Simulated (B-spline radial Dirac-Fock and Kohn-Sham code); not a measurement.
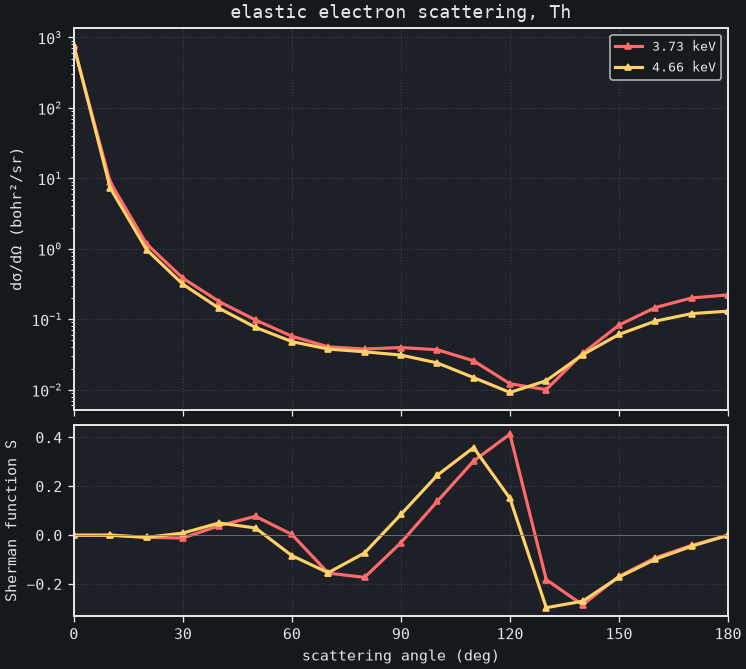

Differential cross section for elastic electron scattering and the Sherman function against angle at 3.73 keV and 4.66 keV, computed at the marked angles. Species: the thorium atom. Level of theory: Dirac partial waves in the static Dirac–Fock field with Furness–McCarthy exchange, no polarisation or absorption; calculated with a B-spline radial code.

What does this calculation give for the integrated and first transport cross sections at 3.73 keV, and for the share scattered backwards?

8.51 and 0.705 bohr²; 3.2 % goes into the backward hemisphere.

Where are the minima at 3.73 keV?

Near 80° (0.038 bohr²/sr) and 130° (0.010 bohr²/sr), to the spacing of the grid.
